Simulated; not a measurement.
## Run report: Ir5Ru, band-structure calculation

Ir5Ru (6 atoms in the cell), computed with DFT LDA, scalar-relativistic, plane waves, PAW, no spin polarisation.

The structure was made by a generator, so it may or may not be a known phase. Figures and captions count atoms from 1; the log counts them from 0 in places.

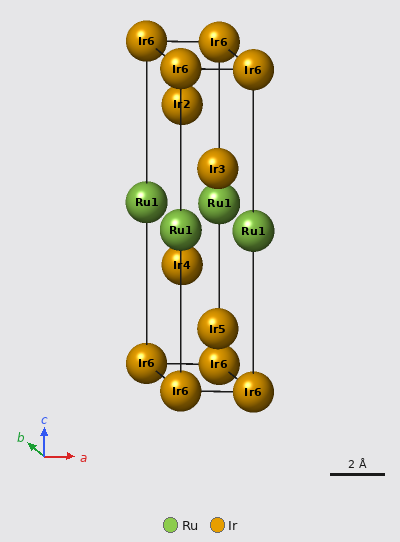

**Figure 1.** The structure as given in the input (spheres-only view of the cell of the calculation, seen at an oblique angle; atoms are numbered from 1 in the order of the input). An atom can appear more than once, as a periodic image.

The input
```yaml
crystal:
  lattice:
    - [2.7274461519, 2.89e-08, 0.0]
    - [-1.363723101, 2.3620376406, 0.0]
    - [0.0, 0.0, 13.3892047]
  atoms:
    - { symbol: Ru, position: [0.0, 0.0, 0.5] }
    - { symbol: Ir, position: [0.3333333333, 0.6666666667, 0.833111] }
    - { symbol: Ir, position: [0.6666666667, 0.3333333333, 0.663826] }
    - { symbol: Ir, position: [0.3333333333, 0.6666666667, 0.336174] }
    - { symbol: Ir, position: [0.6666666667, 0.3333333333, 0.166889] }
    - { symbol: Ir, position: [0.0, 0.0, 0.0] }
basis:
  ecutwfc: 420
kpoints:
  mp_grid: { grid: [18, 18, 4] }
  band_path:
    path:
      - [[0.0, 0.0, 0.0], [0.5, 0.0, 0.0], [0.33333333, 0.33333333, 0.0], [0.0, 0.0, 0.0], [0.0, 0.0, 0.5], [0.5, 0.0, 0.5], [0.33333333, 0.33333333, 0.5], [0.0, 0.0, 0.5]]
      - [[0.5, 0.0, 0.5], [0.5, 0.0, 0.0]]
      - [[0.33333333, 0.33333333, 0.5], [0.33333333, 0.33333333, 0.0]]
    npoints: 14
hamiltonian:
  xc: lda
scf:
  occupations: { method: gaussian, width: 0.1 }
  n_extra_bands: 15
output:
  forces: true
  stress: true
  eigenvalues: true
  populations: true
  dos: { projected: true, de: 0.02, nscf_kmesh: { grid: [22, 22, 5] } }
  bader: true
  write_density: true
  write_potential: true
  elf: true
  volumetric_format: npy
```

Hardware: 4 threads of Intel Xeon @ 2.50GHz (Skylake/Cascade Lake), 128 GiB of memory available, shared host.

Command:
```bash
dft run input.yaml --threads 4 --pin off --max-ram 8192MiB --backend cpu --events-out ev --progress --plain --runs-dir out
```

The program's output
```
scf.n_extra_bands = 15 over 51 filled bands (N_el = 101.0): the run solves 66 bands
Engine: dft, x86_64-unknown-linux-gnu
Pseudopotentials: kind: paw
Pseudopotential: Ru, paw, valence charge 16, recommended cutoff 420 eV (normal), Ru.paw
Pseudopotential: Ir, paw, valence charge 17, recommended cutoff 420 eV (normal), Ir.paw
Functional definition: SPW92
  exchange = slater_x
  correlation = pw_c
Crystal: 6 atoms, lattice volume = 86.258 Å³
Basis set: ecut = 420 eV, 1707 PW (Γ)
Bands: 66, of which v1, the nominal top of the filled ones, is band 51 counted from 1 (50 counted from 0)
Symmetry: 12 space group operations
Space group: P-3m1 (ITA 164), of the structure as read, at distance tolerance 4.4e-5 Å
k-points: 138 of 1296
Non-local potential: Ru, projectors of the file, l = 0: 3, l = 1: 2, l = 2: 2, l = 3: 1
Non-local potential: Ir, projectors of the file, l = 0: 3, l = 1: 2, l = 2: 2, l = 3: 1
PAW form: soft (Blöchl's): semilocal exchange-correlation on the pseudo side does not see the compensation charge
PAW frozen core: Ru, regenerated for the run's functional, and the local potential with it (the file was generated under x = pbe(κ = 0.804, μ = 0.2195149727645171), c = pbe(β = 0.06672455060314922))
PAW frozen core: Ir, regenerated for the run's functional, and the local potential with it (the file was generated under x = pbe(κ = 0.804, μ = 0.2195149727645171), c = pbe(β = 0.06672455060314922))
PAW one-centre angular grid: Ru, 590 points (default); XC on 64 Gauss nodes
PAW one-centre angular grid: Ir, 590 points (default); XC on 64 Gauss nodes
Initial density: superposition of atomic densities (neutral atoms: chi_scale 0, normalization atom), corrected by the library's trained network
Initial wavefunctions: pseudopotential atomic-orbital guess
Functional: x = slater, c = lda
SCF iter   1: F=—  HF=-64075.125687 eV  |F-HF|=—  |Δ(HF+E_count)|=         —  Δρ=8.24e-3  dr2=2.01e-1  ethr=1.77e-3  ⟨swp⟩=5.7  Hψ=30748  notcnv=0  defer=256
preconditioner: auto → Kerker (q_TF=auto, 2.801 Å⁻¹)  [metal: Δε(μ)=0.008 eV  Ē_g=9.290 eV  σ=0.100 eV  W_gap=0.05  n_scr=28 (ndim 8)  ℏωp=29.1 eV  f_vac=0.000  D(μ)=4.75/eV (n_scr^D=54)]
SCF iter   2: F=—  HF=-64075.125075 eV  |F-HF|=—  |Δ(HF+E_count)|=   6.11e-4  Δρ=4.45e-3  dr2=9.03e-2  ethr=1.99e-4  ⟨swp⟩=1.0  Hψ=10488  notcnv=0  defer=301
SCF iter   3: F=—  HF=-64075.122878 eV  |F-HF|=—  |Δ(HF+E_count)|=   2.20e-3  Δρ=5.63e-4  dr2=5.50e-3  ethr=8.94e-5  ⟨swp⟩=1.0  Hψ=8086  notcnv=0  defer=301
SCF iter   4: F=—  HF=-64075.122664 eV  |F-HF|=—  |Δ(HF+E_count)|=   2.14e-4  Δρ=1.95e-4  dr2=5.19e-4  ethr=5.44e-6  ⟨swp⟩=1.0  Hψ=8088  notcnv=0  defer=301
SCF iter   5: F=—  HF=-64075.122653 eV  |F-HF|=—  |Δ(HF+E_count)|=   1.11e-5  Δρ=5.32e-5  dr2=3.41e-6  ethr=5.14e-7  ⟨swp⟩=1.0  Hψ=8092  notcnv=0  defer=301
SCF iter   6: F=—  HF=-64075.122648 eV  |F-HF|=—  |Δ(HF+E_count)|=   5.34e-6  Δρ=1.26e-5  dr2=4.07e-7  ethr=3.37e-9  ⟨swp⟩=2.1  Hψ=13732  notcnv=0  defer=301
SCF iter   7: F=-64075.122648 eV  HF=-64075.122648 eV  |F-HF|=5.84e-8  |Δ(HF+E_count)|=   1.98e-8  Δρ=4.05e-6  dr2=6.36e-8  ethr=9.90e-11  ⟨swp⟩=12.8  Hψ=55568  notcnv=0
SCF 1 converged in 7 iterations: F = -64075.122648 eV  dr2 = 6.36e-8
  greatest PAW one-centre occupation: 1.000 electrons in one spin orbital (limit 2), on the Ir atom at site 3 (counted from 0), in its partial waves of l = 0
NSCF: frozen V_eff on 129 k-points
NSCF: frozen V_eff on 236 k-points
SCF converged after 7 iterations
Free energy (F): -64075.122648 eV
Harris-Foulkes:  -64075.122648 eV  (|F-HF|=5.84e-8)
Internal energy: -64075.097474 eV  (E = F + TS)
E sigma→0 (E₀):  -64075.110061 eV
Entropy (-TS):   -0.025173 eV (-4.196 meV/atom)
Fermi energy:    24.358106 eV
--- Per-component energies (eV) ---
  E_band       = -564.758135
  E_kinetic    = 3625.311484
  E_local      = -6776.684142  (includes V_loc(G=0)·N_el)
  E_nonlocal   = 746.525215
  E_hartree    = 2495.451661
  E_xc         = -1519.959972
  E_vxc        = -1736.132336  (∫ρ·V_xc dr)
  E_paw        = -48106.727097  (= ΣΔE_a)
  E_vpaw       = -1414.682285  (= ΣTr[D̂ρ^β])
  E_aug_tail   = -0.000009  (compensation charges beyond the density's cutoff)
  E_ewald      = -14541.644312
  E_core_change = 2.629696  (= ΣΔE_core)
  E_smearing   = -0.025173  (= −TS)
  E_closure    = -0.000000  (closes the sum)
  Σ components = -64075.122648   (vs F -64075.122648, Δ=0.00e0)
--- Forces (eV/Å), atoms counted from 1 ---
  atom   1  Ru     0.00000000     0.00000000     0.00000000
  atom   2  Ir    -0.00000000    -0.00000000     0.02777839
  atom   3  Ir     0.00000000    -0.00000000    -0.02987221
  atom   4  Ir    -0.00000000     0.00000000     0.02987221
  atom   5  Ir     0.00000000     0.00000000    -0.02777839
  atom   6  Ir    -0.00000000     0.00000000     0.00000000
  max |Σ_I F_I| component: 3.47e-18 eV/Å
--- Stress (GPa, compression-positive) ---
      -16.743845       0.000000       0.000000
        0.000000     -16.743845       0.000000
        0.000000       0.000000     -16.707629
  P = ⅓ Tr σ = -16.7318 GPa (-167.318 kbar)
--- Band table (eV; the first three rows and the last of 138) ---
  k-point 0: bands = ["-68.5539", "-68.4530", "-68.4499", "-68.4236", "-68.4226", "-48.5737", "-25.6026", "-25.4072", "-25.2728", "-25.0688", "-25.0609", "-25.0609", "-24.9679", "-24.9637", "-24.9637", "-24.9555", "-24.9555", "-24.9162", "-24.9162", "-24.9123", "-24.9123", "-18.6606", "-18.2073", "-18.2073", "13.6741", "14.6740", "15.2093", "16.3656", "16.4090", "17.8013", "20.1147", "20.2872", "20.5700", "20.5700", "20.7103", "20.7103", "20.8419", "20.8781", "20.8781", "20.9007", "20.9007", "21.0434", "21.0434", "21.2440", "21.4782", "21.7180", "21.7180", "23.1543", "23.1543", "23.1649", "23.1649", "23.5711", "23.5711", "23.9765", "24.1963", "24.1963", "24.4269", "24.4269", "25.4186", "25.4186", "31.7360", "35.4008", "35.9089", "37.9122", "38.2446", "39.4479"]
  k-point 1: bands = ["-68.5539", "-68.4530", "-68.4499", "-68.4236", "-68.4226", "-48.5737", "-25.6021", "-25.4100", "-25.2686", "-25.0723", "-25.0609", "-25.0609", "-24.9664", "-24.9637", "-24.9637", "-24.9555", "-24.9555", "-24.9163", "-24.9163", "-24.9123", "-24.9123", "-18.6606", "-18.2073", "-18.2073", "13.7136", "14.4863", "15.4487", "16.2441", "16.4512", "17.7966", "20.1116", "20.3163", "20.5332", "20.5825", "20.5825", "20.7247", "20.7247", "20.8079", "20.8079", "20.9387", "20.9387", "21.0423", "21.0423", "21.1467", "21.7226", "21.7226", "22.0863", "23.1511", "23.1511", "23.2486", "23.2486", "23.5540", "23.5540", "23.6908", "23.9245", "23.9245", "24.7066", "24.7066", "25.3488", "25.3488", "32.0890", "34.3610", "36.8948", "38.0031", "38.3595", "38.8272"]
  k-point 2: bands = ["-68.5539", "-68.4530", "-68.4499", "-68.4236", "-68.4226", "-48.5737", "-25.6017", "-25.4126", "-25.2645", "-25.0757", "-25.0609", "-25.0609", "-24.9649", "-24.9638", "-24.9638", "-24.9555", "-24.9555", "-24.9163", "-24.9163", "-24.9122", "-24.9122", "-18.6606", "-18.2073", "-18.2073", "13.7638", "14.3411", "15.6869", "16.0979", "16.4660", "17.7917", "20.1854", "20.2118", "20.3889", "20.5981", "20.5981", "20.7512", "20.7512", "20.7560", "20.7560", "20.9326", "20.9326", "21.0523", "21.0523", "21.1291", "21.7264", "21.7264", "22.7885", "23.1255", "23.1581", "23.1581", "23.3987", "23.3987", "23.4758", "23.4758", "23.7446", "23.7446", "24.9256", "24.9256", "25.2325", "25.2325", "32.7463", "33.4291", "37.9778", "38.0253", "38.2006", "38.4269"]
  k-point 137: bands = ["-68.5037", "-68.3991", "-68.3991", "-68.3854", "-68.3854", "-48.4645", "-25.5087", "-25.5087", "-25.4730", "-25.3920", "-25.3809", "-25.3809", "-25.3508", "-25.3508", "-25.3296", "-25.2967", "-25.1529", "-25.1052", "-25.1052", "-25.0925", "-25.0925", "-18.6859", "-18.6859", "-18.5584", "18.3357", "18.3357", "18.3370", "18.6445", "18.6445", "18.6990", "19.2037", "19.2242", "19.2242", "19.4028", "19.5290", "19.5290", "20.4019", "20.4019", "20.4238", "20.5722", "21.0163", "21.0163", "22.6273", "22.6461", "22.6461", "22.6667", "23.2364", "23.2364", "24.7037", "24.7439", "24.7439", "24.9081", "24.9081", "25.1925", "29.7225", "29.7225", "29.7272", "29.8575", "29.8575", "31.0233", "32.7307", "32.7307", "32.8882", "32.8882", "32.9500", "33.6225"]
--- Löwdin populations: 6 sites ---
  site symbol       q [e]
     0     Ru     15.9862
     1     Ir     16.8147
     2     Ir     16.7572
     3     Ir     16.7572
     4     Ir     16.8147
     5     Ir     16.7957
  spilling = 0.010635 (of n_electrons = 101.000000)
--- Bader charges: 6 sites ---
  site symbol  charge [e]  shift [e]
     0     Ru      0.1983     0.0002
     1     Ir     -0.0110     0.0000
     2     Ir     -0.0921     0.0001
     3     Ir     -0.0921     0.0001
     4     Ir     -0.0110     0.0000
     5     Ir      0.0078     0.0000
  estimated error of the sums over rays = 7.0e-4 e
```

File populations.tsv
```
# site	symbol	l	j	q
# orbitals = lowdin
# n_electrons = 101.000000
# spilling = 0.010635
0	Ru	0_4S	-	1.966414
0	Ru	0_5S	-	0.846234
0	Ru	1_4P	-	5.995664
0	Ru	2_4D	-	7.177930
1	Ir	0_5S	-	1.989589
1	Ir	0_6S	-	0.979919
1	Ir	1_5P	-	5.997069
1	Ir	2_5D	-	7.848136
2	Ir	0_5S	-	1.987257
2	Ir	0_6S	-	0.956927
2	Ir	1_5P	-	5.996406
2	Ir	2_5D	-	7.816641
3	Ir	0_5S	-	1.987257
3	Ir	0_6S	-	0.956927
3	Ir	1_5P	-	5.996406
3	Ir	2_5D	-	7.816641
4	Ir	0_5S	-	1.989589
4	Ir	0_6S	-	0.979919
4	Ir	1_5P	-	5.997069
4	Ir	2_5D	-	7.848136
5	Ir	0_5S	-	1.989352
5	Ir	0_6S	-	0.973862
5	Ir	1_5P	-	5.997076
5	Ir	2_5D	-	7.835436
```

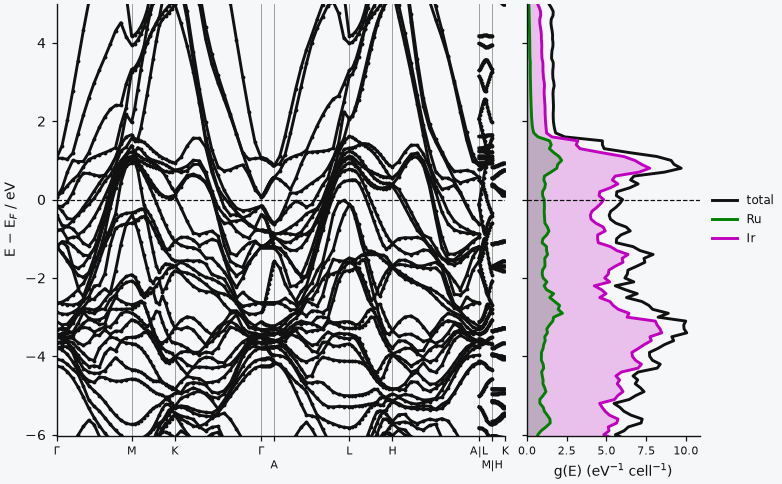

**Figure 2.** Band structure along Γ–M–K–Γ–A–L–H–A|L–M|H–K and density of states (projected on Löwdin-orthogonalised atomic shells), with energies from the Fermi level. Bands cross the Fermi level: a metal at this level of theory.

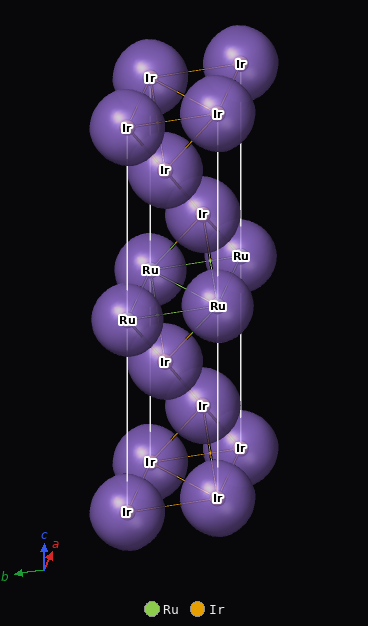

**Figure 3.** Isosurface of the valence electron density at 0.6 e/Å³ (purple), seen at an oblique angle. Sticks mark near contacts. The outline is the cell set on symmetry axes. At this value the density breaks into separate islands; it holds about 80 % of the electrons treated as valence (semicore included). It is pinched off along the Ir–Ru (2.70 Å), Ru–Ru (2.73 Å) and Ir–Ir (2.73 Å) contacts. On the grid the lowest density along these lines, outside the cores, is 0.42 e/Å³ (Ir–Ru, 2.70 Å), 0.37 e/Å³ (Ru–Ru, 2.73 Å) and 0.44 e/Å³ (Ir–Ir, 2.73 Å). The fields are those of the smooth PAW valence density.

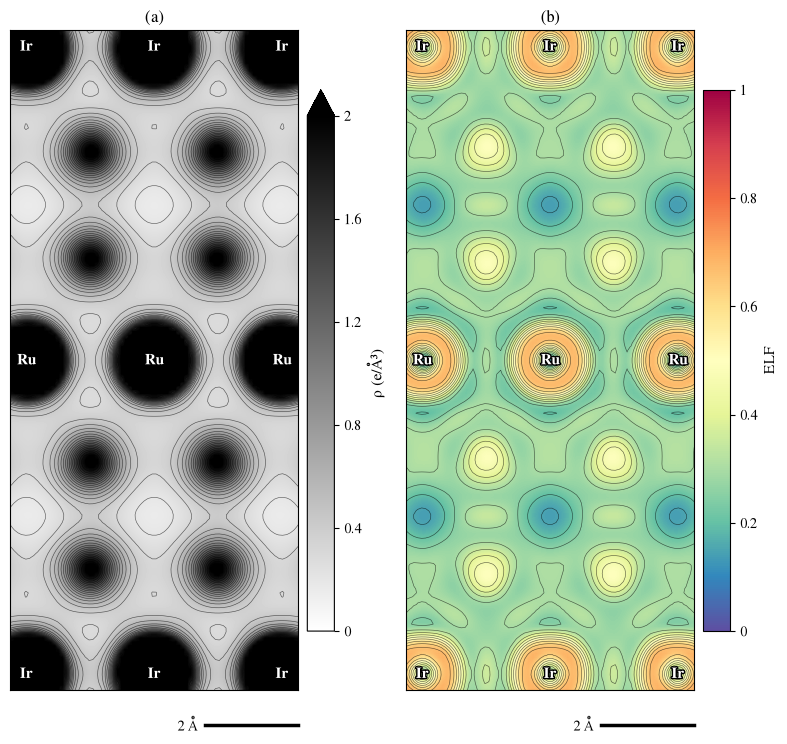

**Figure 4.** (a) valence electron density; (b) electron localisation function on the (100) plane of the conventional cell. The section cuts through Ru and Ir sites. Ru–Ru (2.73 Å): the density is about 0.37 e/Å³ at the midpoint; the ELF is about 0.30 at the midpoint; no shared electron pair. Ir–Ir (2.73 Å): ρ is about 0.43 e/Å³ halfway; the ELF is about 0.35 at the midpoint, which marks metallic bonding. Away from the nuclei the density in this plane falls to 0.16 e/Å³ at its lowest. The strong features right at Ru and Ir lie inside the PAW spheres (semicore, d or f shells) and say nothing about bonding.

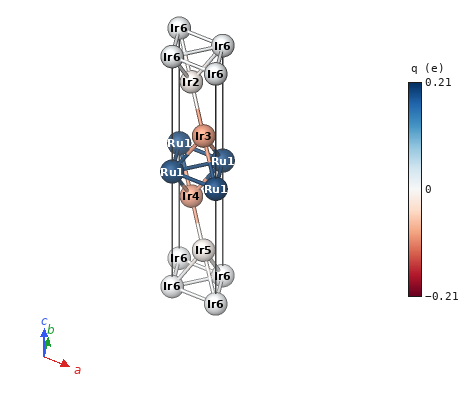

**Figure 5.** Bader charges, as the colour of each atom (ball-and-stick view of the cell of the calculation, seen at an oblique angle; atoms are numbered from 1 in the order of the input). By element: Ru +0.20 and Ir −0.09 to +0.01 e.

Summary

| quantity | value |
| --- | --- |
| outcome | converged |
| space group (tolerance 0.01 Å) | P-3m1 (164) |
| electrons treated | 101 |
| free energy | −64075.1226 eV |
| Fermi energy | 24.358 eV |
| gap on the k-point mesh | none (metallic) |
| pressure | −16.73 GPa |
| largest force (length of the vector) | 0.030 eV/Å |
| wall time | 42 s (CPU time 2.7 min) |
| peak memory | 1.1 GiB |

Remarks

Spin–orbit coupling is left out, which matters for Ir. The cell is under a tension of 16.7 GPa at this level, so it is not at its equilibrium volume.
